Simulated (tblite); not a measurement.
# Geometry relaxation of BSi₄H₁₁ (part 1 of 2)

System: BSi₄H₁₁, SMILES [SiH3]B[SiH]([SiH3])[SiH3].
Method: GFN2-xTB geometry optimisation, gas phase (tblite 0.8.0).

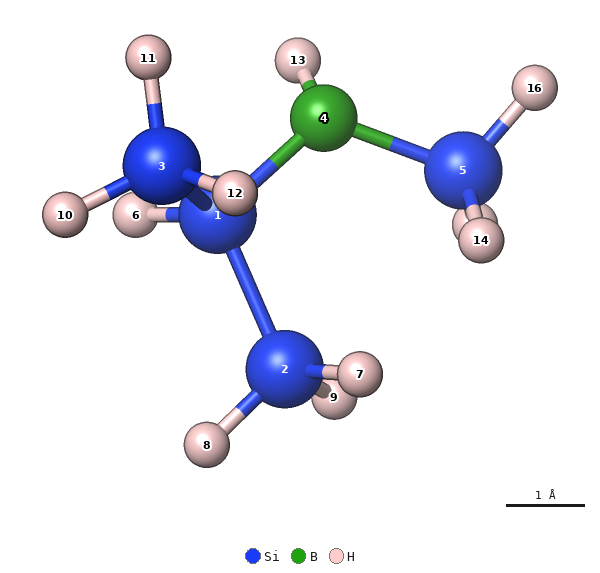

The structure as given in the input (ball-and-stick view, seen at a tilt; atoms are numbered from 1 in the order of the input).

### The input
```
{"job": {"kind": "relax", "xc": "GFN2-xTB", "basis": "xTB"}, "charge": 0, "multiplicity": 1}
Si    -0.901569     1.324813     0.691367
Si    -1.083714    -0.676600    -0.174207
Si     0.285157     1.196587     2.580690
B      0.032772     2.488553    -0.578661
Si     0.780267     1.642746    -2.151093
H     -2.171377     1.856782     0.954234
H      0.197348    -1.311664    -0.293348
H     -1.923622    -1.510125     0.633090
H     -1.662288    -0.607374    -1.470094
H     -0.575336     0.720732     3.612407
H      0.757895     2.483636     2.919819
H      1.380277     0.334156     2.394448
H     -0.434936     3.550713    -0.727386
H      1.293533     0.350874    -1.788503
H     -0.242148     1.476618    -3.118872
H      1.818395     2.444402    -2.687690
```

The first line tells a small driver script what to run in tblite; the rest is the geometry in Å.

Machine: 1 CPU thread, shared host.

Command:
```bash
OMP_NUM_THREADS=1 python <driver script> task.json out
```

### What the program printed
```
step      E/eV     max force
  0    -371.53513    2.309
  1    -371.79234    0.963
  2    -371.98149    0.843
  3    -372.05439    0.888
  4    -372.13093    0.645
  5    -372.17527    0.400
  6    -372.21202    0.389
  7    -372.24102    0.417
  8    -372.26648    0.486
  9    -372.29040    0.404
 10    -372.30436    0.229
 11    -372.31034    0.213
 12    -372.31543    0.240
 13    -372.32088    0.212
 14    -372.32581    0.246
 15    -372.32985    0.233
 16    -372.33360    0.166
 17    -372.33736    0.193
 18    -372.34099    0.183
 19    -372.34452    0.153
 20    -372.34792    0.175
 21    -372.35098    0.180
 22    -372.35351    0.124
 23    -372.35539    0.118
 24    -372.35682    0.103
 25    -372.35840    0.117
 26    -372.36085    0.145
 27    -372.36482    0.191
 28    -372.37041    0.273
 29    -372.37585    0.264
 30    -372.37964    0.151
 31    -372.38149    0.087
 32    -372.38224    0.083
 33    -372.38351    0.108
 34    -372.38541    0.113
 35    -372.38789    0.131
 36    -372.39005    0.106
 37    -372.39143    0.116
 38    -372.39238    0.102
 39    -372.39339    0.077
 40    -372.39452    0.095
 41    -372.39567    0.095
 42    -372.39682    0.129
 43    -372.39800    0.124
 44    -372.39907    0.083
 45    -372.39979    0.067
 46    -372.40027    0.061
 47    -372.40075    0.068
 48    -372.40147    0.076
 49    -372.40244    0.073
 50    -372.40327    0.056
 51    -372.40366    0.033
 52    -372.40382    0.031
 53    -372.40397    0.032
 54    -372.40426    0.042
 55    -372.40468    0.051
 56    -372.40510    0.059
 57    -372.40545    0.055
 58    -372.40577    0.045
 59    -372.40619    0.049
 60    -372.40679    0.051
 61    -372.40767    0.060
 62    -372.40880    0.070
 63    -372.40996    0.080
 64    -372.41107    0.072
 65    -372.41216    0.062
 66    -372.41312    0.068
 67    -372.41416    0.078
 68    -372.41583    0.108
 69    -372.41846    0.159
 70    -372.42157    0.166
 71    -372.42383    0.113
 72    -372.42399    0.111
 73    -372.42559    0.065
 74    -372.42615    0.058
 75    -372.42742    0.061
 76    -372.42840    0.080
 77    -372.42913    0.068
 78    -372.42952    0.059
 79    -372.42981    0.053
 80    -372.43008    0.040
 81    -372.43033    0.060
 82    -372.43056    0.059
 83    -372.43077    0.038
 84    -372.43096    0.037
 85    -372.43115    0.041
 86    -372.43134    0.038
 87    -372.43153    0.035
 88    -372.43170    0.042
 89    -372.43186    0.051
 90    -372.43203    0.051
 91    -372.43224    0.035
 92    -372.43243    0.027
 93    -372.43257    0.027
 94    -372.43270    0.034
 95    -372.43287    0.043
 96    -372.43311    0.044
 97    -372.43332    0.033
 98    -372.43344    0.029
 99    -372.43353    0.033
100    -372.43366    0.034
101    -372.43386    0.044
102    -372.43411    0.047
103    -372.43428    0.030
104    -372.43437    0.019
105    -372.43443    0.019
106    -372.43454    0.027
107    -372.43473    0.042
108    -372.43504    0.063
109    -372.43539    0.071
110    -372.43566    0.049
111    -372.43586    0.035
112    -372.43604    0.034
113    -372.43620    0.040
114    -372.43637    0.040
115    -372.43651    0.032
116    -372.43663    0.028
117    -372.43672    0.029
118    -372.43679    0.023
119    -372.43684    0.017
120    -372.43688    0.023
121    -372.43691    0.022
122    -372.43694    0.019
123    -372.43697    0.012
124    -372.43700    0.015
125    -372.43702    0.014
126    -372.43704    0.016
127    -372.43706    0.022
128    -372.43710    0.023
129    -372.43713    0.016
130    -372.43716    0.012
131    -372.43718    0.009
132    -372.43719    0.014
133    -372.43722    0.017
134    -372.43725    0.026
135    -372.43731    0.031
136    -372.43737    0.024
137    -372.43741    0.016
138    -372.43745    0.018
139    -372.43749    0.025
140    -372.43756    0.037
141    -372.43766    0.036
142    -372.43774    0.030
143    -372.43781    0.025
144    -372.43785    0.025
145    -372.43788    0.027
146    -372.43791    0.018
147    -372.43794    0.013
148    -372.43796    0.012
149    -372.43800    0.015
150    -372.43802    0.011
151    -372.43804    0.010
152    -372.43805    0.009
153    -372.43806    0.008
```

### Trajectory as extended XYZ (Å, eV, eV/Å), 27 frames, from step=0 to step=153
```
16
Properties=species:S:1:pos:R:3:forces:R:3 step=0 energy=-371.53513
Si   -0.9016    1.3248    0.6914    1.3390   1.8050  -0.5290
Si   -1.0837   -0.6766   -0.1742   -0.2460  -1.6030  -0.3470
Si    0.2852    1.1966    2.5807   -0.4430   0.0330   0.3860
B     0.0328    2.4886   -0.5787   -1.2200  -0.0980  -0.1260
Si    0.7803    1.6427   -2.1511    0.3160   0.3670   1.1380
H    -2.1714    1.8568    0.9542   -1.5590   0.6080   0.4600
H     0.1973   -1.3117   -0.2933    0.4360  -0.3730  -0.0060
H    -1.9236   -1.5101    0.6331   -0.3570  -0.5290   0.3090
H    -1.6623   -0.6074   -1.4701   -0.3760  -0.0910  -0.8620
H    -0.5753    0.7207    3.6124   -0.2790  -0.2770   0.7280
H     0.7579    2.4836    2.9198    0.4590   0.9680   0.4400
H     1.3803    0.3342    2.3944    1.0250  -0.7790  -0.0140
H    -0.4349    3.5507   -0.7274    0.2790   0.3580   0.1610
H     1.2935    0.3509   -1.7885    0.4230  -0.6620  -0.1730
H    -0.2421    1.4766   -3.1189   -0.7370  -0.1660  -0.8360
H     1.8184    2.4444   -2.6877    0.9400   0.4400  -0.7280
16
Properties=species:S:1:pos:R:3:forces:R:3 step=6 energy=-372.21202
Si   -0.9338    1.3951    0.6812    0.0660  -0.0410  -0.1570
Si   -1.1228   -0.7633   -0.2017   -0.0720   0.0890   0.1140
Si    0.3077    1.2085    2.6513   -0.1770   0.0600  -0.1690
B    -0.1124    2.5418   -0.6705   -0.1450  -0.0430   0.0960
Si    0.8385    1.6731   -2.1476   -0.1060   0.1400   0.0720
H    -2.2911    1.9023    1.0182    0.0390  -0.0600   0.1320
H     0.2216   -1.3812   -0.2921   -0.3890   0.0060   0.0220
H    -1.9711   -1.6047    0.6635    0.1300  -0.0130  -0.2490
H    -1.7001   -0.6569   -1.5552    0.0660  -0.2400   0.1990
H    -0.5778    0.6907    3.7121    0.3230   0.1060  -0.0550
H     0.8153    2.5472    3.0004    0.0290  -0.2490   0.1590
H     1.4450    0.2916    2.4290   -0.1800   0.1910   0.1760
H    -0.3997    3.6840   -0.7149    0.1130  -0.0640  -0.0500
H     1.3544    0.3145   -1.8437    0.0700   0.2710  -0.1420
H    -0.2367    1.4680   -3.1528    0.2110  -0.0120  -0.0650
H     1.9136    2.4541   -2.7809    0.0210  -0.1410  -0.0840
16
Properties=species:S:1:pos:R:3:forces:R:3 step=12 energy=-372.31543
Si   -0.9598    1.4069    0.6569   -0.0770  -0.0710   0.0380
Si   -1.1588   -0.7570   -0.1866   -0.0450  -0.0450   0.0040
Si    0.2804    1.2327    2.6255    0.0790   0.0040   0.0910
B    -0.1593    2.5586   -0.6891    0.1830  -0.0030  -0.0160
Si    0.8406    1.7200   -2.1478    0.0140  -0.0780  -0.2270
H    -2.3045    1.8900    1.0770    0.0260  -0.0360   0.0590
H     0.1489   -1.4095   -0.2834    0.0050   0.0030   0.0370
H    -1.9755   -1.6553    0.6254   -0.0900  -0.0300   0.0140
H    -1.7059   -0.7394   -1.5430   -0.0700  -0.0660  -0.0200
H    -0.5076    0.7051    3.7420   -0.0070   0.0380  -0.0180
H     0.8422    2.5112    3.0707   -0.0130   0.0080   0.0170
H     1.4231    0.3240    2.4794   -0.0300   0.0290  -0.0520
H    -0.3695    3.7124   -0.7220   -0.0450   0.0400   0.0090
H     1.3963    0.3768   -1.8899    0.0290   0.0880   0.0690
H    -0.1812    1.4642   -3.1925    0.0830   0.0500  -0.0390
H     1.9410    2.4239   -2.8264   -0.0440   0.0680   0.0340
16
Properties=species:S:1:pos:R:3:forces:R:3 step=18 energy=-372.34099
Si   -0.9599    1.3900    0.6528    0.0130   0.0780   0.0150
Si   -1.1975   -0.7804   -0.1812   -0.0190   0.0420   0.0040
Si    0.2854    1.2490    2.6346    0.0070   0.0010  -0.0520
B    -0.1260    2.5540   -0.6911   -0.1670  -0.0610  -0.0390
Si    0.8466    1.7324   -2.1933    0.0250   0.0700   0.0920
H    -2.2980    1.8708    1.1245    0.1310  -0.0320  -0.0640
H     0.1182   -1.4155   -0.2593    0.0340  -0.0360   0.0230
H    -2.0218   -1.6834    0.6165   -0.0780  -0.0200   0.0620
H    -1.7422   -0.8030   -1.5395   -0.0450  -0.0090  -0.0240
H    -0.4939    0.7252    3.7533   -0.0590  -0.0170   0.0360
H     0.8498    2.5151    3.1052    0.0030   0.0510  -0.0230
H     1.4177    0.3385    2.4675    0.0510  -0.0200  -0.0320
H    -0.3651    3.7098   -0.7185    0.0540  -0.1060   0.0450
H     1.4349    0.4204   -1.8730    0.0180  -0.0080  -0.0240
H    -0.1440    1.4790   -3.2606    0.0480   0.0000  -0.0170
H     1.9461    2.4630   -2.8415   -0.0160   0.0670  -0.0010
16
Properties=species:S:1:pos:R:3:forces:R:3 step=24 energy=-372.35682
Si   -0.9441    1.3703    0.6542    0.0230  -0.0530  -0.0330
Si   -1.2315   -0.7966   -0.1713   -0.0090  -0.0530   0.0010
Si    0.2974    1.2560    2.6389   -0.0140  -0.0020  -0.0430
B    -0.1513    2.5227   -0.7104    0.0360   0.0340   0.0320
Si    0.8587    1.7528   -2.2068    0.0090   0.0140   0.0360
H    -2.2599    1.8556    1.1352   -0.0900   0.0500   0.0040
H     0.0922   -1.4273   -0.2307   -0.0490  -0.0440   0.0040
H    -2.0747   -1.6904    0.6269    0.0030   0.0380   0.0280
H    -1.7818   -0.8468   -1.5318    0.0140   0.0240   0.0440
H    -0.4996    0.7398    3.7543    0.0180  -0.0130  -0.0230
H     0.8501    2.5299    3.1090    0.0040   0.0030  -0.0410
H     1.4281    0.3475    2.4450    0.0390  -0.0050   0.0320
H    -0.3498    3.6812   -0.6968   -0.0380   0.0150   0.0180
H     1.4677    0.4546   -1.8723    0.0510  -0.0200  -0.0520
H    -0.0889    1.4914   -3.3051   -0.0140  -0.0410  -0.0520
H     1.9378    2.5242   -2.8420    0.0180   0.0530   0.0450
16
Properties=species:S:1:pos:R:3:forces:R:3 step=30 energy=-372.37964
Si   -0.9483    1.3173    0.6301   -0.1110   0.0590   0.0830
Si   -1.2974   -0.8573   -0.1343    0.0020   0.0820   0.0490
Si    0.3218    1.2552    2.6004    0.0250  -0.0110   0.0170
B    -0.1630    2.4878   -0.7184   -0.0080  -0.0430   0.0370
Si    0.8849    1.7938   -2.2261    0.0240  -0.0260  -0.0810
H    -2.2472    1.8673    1.1303    0.0630  -0.0710  -0.0490
H     0.0039   -1.5278   -0.1762   -0.0190  -0.0770  -0.0030
H    -2.1820   -1.6694    0.7020    0.0050  -0.0120   0.0060
H    -1.8468   -0.8946   -1.4904   -0.0200  -0.0260  -0.0240
H    -0.4802    0.7490    3.7186    0.0430  -0.0120  -0.0250
H     0.8499    2.5486    3.0501   -0.0160  -0.0180  -0.0530
H     1.4837    0.3716    2.4530   -0.0360   0.0200   0.0030
H    -0.3691    3.6416   -0.6291    0.0120   0.0260  -0.0740
H     1.5807    0.5215   -1.9527    0.0270   0.0400   0.0420
H     0.0376    1.4729   -3.3946   -0.0210   0.0600   0.0630
H     1.9222    2.6874   -2.7665    0.0300   0.0090   0.0080
16
Properties=species:S:1:pos:R:3:forces:R:3 step=36 energy=-372.39005
Si   -0.9568    1.3131    0.6398   -0.0210  -0.0290  -0.0990
Si   -1.3261   -0.8640   -0.1093   -0.0010  -0.0720  -0.0180
Si    0.3345    1.2530    2.5875   -0.0120   0.0080  -0.0490
B    -0.1647    2.4650   -0.7238    0.0050   0.0500   0.0050
Si    0.9089    1.8132   -2.2380    0.0390   0.0630   0.0680
H    -2.2605    1.8498    1.1239    0.0160  -0.0200  -0.0050
H    -0.0593   -1.6033   -0.1535   -0.0150   0.0190   0.0080
H    -2.2199   -1.6635    0.7319   -0.0160   0.0270   0.0110
H    -1.8788   -0.9289   -1.4672   -0.0060   0.0190   0.0310
H    -0.4516    0.7406    3.7046   -0.0300  -0.0260   0.0890
H     0.8457    2.5591    3.0004    0.0180   0.0590   0.0110
H     1.4991    0.3817    2.4524    0.0520  -0.0380  -0.0380
H    -0.3662    3.6235   -0.6486   -0.0170  -0.0240  -0.0350
H     1.6475    0.5699   -1.9605    0.0250  -0.0200   0.0080
H     0.0671    1.5009   -3.4082   -0.0020   0.0290   0.0140
H     1.9318    2.7549   -2.7351   -0.0370  -0.0450  -0.0030
16
Properties=species:S:1:pos:R:3:forces:R:3 step=42 energy=-372.39682
Si   -0.9656    1.2826    0.6132    0.1070   0.0210   0.0700
Si   -1.3652   -0.8996   -0.0859   -0.0080  -0.0310  -0.0190
Si    0.3455    1.2514    2.5669   -0.0190  -0.0040  -0.0330
B    -0.1645    2.4488   -0.7292   -0.0150   0.0280  -0.0110
Si    0.9441    1.8422   -2.2306    0.0260   0.0130   0.0310
H    -2.2558    1.8231    1.1163   -0.0460   0.0040   0.0050
H    -0.1222   -1.6736   -0.1205    0.0180   0.0020   0.0060
H    -2.2823   -1.6473    0.7748   -0.0250   0.0000   0.0230
H    -1.9262   -0.9626   -1.4374   -0.0210  -0.0060  -0.0230
H    -0.4224    0.7379    3.7066    0.0460   0.0340  -0.0350
H     0.8426    2.5779    2.9533   -0.0210  -0.0570  -0.0090
H     1.5253    0.3907    2.4308   -0.0350   0.0310  -0.0250
H    -0.3791    3.6047   -0.6672   -0.0470  -0.0040   0.0240
H     1.7259    0.6219   -1.9710    0.0060  -0.0260   0.0010
H     0.1201    1.5417   -3.4165   -0.0060  -0.0100   0.0160
H     1.9304    2.8251   -2.7073    0.0400   0.0050  -0.0200
16
Properties=species:S:1:pos:R:3:forces:R:3 step=48 energy=-372.40147
Si   -0.9584    1.2707    0.6081   -0.0530  -0.0160  -0.0520
Si   -1.3829   -0.9200   -0.0787    0.0020   0.0740   0.0110
Si    0.3474    1.2474    2.5465    0.0310  -0.0050   0.0590
B    -0.1647    2.4514   -0.7286    0.0080  -0.0260   0.0090
Si    0.9753    1.8602   -2.2133   -0.0270  -0.0380  -0.0180
H    -2.2595    1.8029    1.1044    0.0070  -0.0040  -0.0010
H    -0.1466   -1.7062   -0.1050   -0.0130  -0.0040  -0.0030
H    -2.3135   -1.6314    0.8015    0.0100  -0.0020  -0.0140
H    -1.9544   -0.9755   -1.4273   -0.0010  -0.0260   0.0040
H    -0.3946    0.7428    3.7051    0.0190   0.0060  -0.0290
H     0.8360    2.5765    2.9237    0.0110   0.0010   0.0000
H     1.5324    0.3983    2.4014   -0.0070   0.0060  -0.0230
H    -0.4147    3.6001   -0.6756   -0.0370  -0.0010   0.0130
H     1.7622    0.6353   -1.9703   -0.0270   0.0420   0.0050
H     0.1378    1.5626   -3.3951    0.0290  -0.0120   0.0380
H     1.9488    2.8497   -2.7009    0.0500   0.0050   0.0000
16
Properties=species:S:1:pos:R:3:forces:R:3 step=54 energy=-372.40426
Si   -0.9629    1.2578    0.5970   -0.0180   0.0150   0.0260
Si   -1.4071   -0.9278   -0.0691   -0.0140  -0.0300  -0.0090
Si    0.3582    1.2489    2.5331   -0.0050   0.0130  -0.0400
B    -0.1672    2.4440   -0.7307   -0.0150   0.0070   0.0030
Si    1.0001    1.8835   -2.2061    0.0090   0.0190   0.0100
H    -2.2627    1.7867    1.1011    0.0080   0.0070  -0.0030
H    -0.1875   -1.7393   -0.0870    0.0060   0.0080  -0.0020
H    -2.3446   -1.6203    0.8193    0.0050   0.0060  -0.0020
H    -1.9850   -1.0092   -1.4135    0.0010  -0.0010  -0.0050
H    -0.3666    0.7458    3.6988   -0.0110  -0.0200   0.0140
H     0.8397    2.5821    2.9008    0.0210   0.0170   0.0010
H     1.5434    0.4071    2.3688    0.0220  -0.0110  -0.0140
H    -0.4521    3.5849   -0.6741   -0.0060   0.0050  -0.0080
H     1.7975    0.6690   -1.9684    0.0090  -0.0170   0.0310
H     0.1724    1.5725   -3.3868   -0.0040  -0.0060  -0.0230
H     1.9751    2.8792   -2.6870   -0.0100  -0.0130   0.0220
16
Properties=species:S:1:pos:R:3:forces:R:3 step=60 energy=-372.40679
Si   -0.9779    1.2626    0.6001    0.0200  -0.0050  -0.0400
Si   -1.4107   -0.9273   -0.0809    0.0210   0.0340   0.0240
Si    0.3679    1.2554    2.5183    0.0120  -0.0190   0.0150
B    -0.1855    2.4538   -0.7248   -0.0040  -0.0040  -0.0380
Si    1.0021    1.8841   -2.1808    0.0130  -0.0290  -0.0010
H    -2.2752    1.7943    1.0980   -0.0310   0.0010   0.0310
H    -0.1827   -1.7278   -0.0939   -0.0120   0.0130  -0.0050
H    -2.3404   -1.6118    0.8207   -0.0070  -0.0150  -0.0090
H    -1.9887   -1.0196   -1.4248    0.0030   0.0050   0.0120
H    -0.3478    0.7326    3.6860    0.0330   0.0240  -0.0300
H     0.8650    2.5850    2.8924   -0.0160  -0.0460  -0.0090
H     1.5490    0.4085    2.3261   -0.0140   0.0220  -0.0020
H    -0.4944    3.5889   -0.6887    0.0040   0.0110  -0.0020
H     1.7903    0.6658   -1.9188   -0.0210  -0.0040   0.0190
H     0.1783    1.5676   -3.3664    0.0310  -0.0010   0.0080
H     2.0012    2.8527   -2.6664   -0.0310   0.0150   0.0260
16
Properties=species:S:1:pos:R:3:forces:R:3 step=66 energy=-372.41312
Si   -1.0159    1.2487    0.5751   -0.0190   0.0100   0.0130
Si   -1.4712   -0.9479   -0.0596   -0.0040   0.0060  -0.0150
Si    0.4092    1.2598    2.4384    0.0080  -0.0240  -0.0040
B    -0.2467    2.4416   -0.7536   -0.0090   0.0220   0.0410
Si    1.0403    1.9009   -2.1299   -0.0380   0.0210   0.0080
H    -2.2961    1.7908    1.1127   -0.0040  -0.0350   0.0290
H    -0.2578   -1.7676   -0.0670    0.0170   0.0050   0.0290
H    -2.4134   -1.5882    0.8599   -0.0030  -0.0330   0.0080
H    -2.0506   -1.0887   -1.3993   -0.0100   0.0440   0.0060
H    -0.2557    0.7173    3.6236    0.0050   0.0020   0.0130
H     0.9169    2.5813    2.8157   -0.0330   0.0240  -0.0120
H     1.5990    0.4406    2.2033    0.0060  -0.0320  -0.0280
H    -0.5930    3.5662   -0.7182    0.0270   0.0070  -0.0620
H     1.8530    0.7161   -1.7970   -0.0280   0.0020  -0.0190
H     0.3132    1.5739   -3.3727    0.0380  -0.0450  -0.0020
H     2.0195    2.9203   -2.5353    0.0460   0.0270  -0.0060
```

Run time: the GFN2-xTB geometry optimisation behind this (16 atoms in its input) took 3.5 s of wall time on one thread of Arm Neoverse V1. The machine was shared with other jobs, which can slow a run.
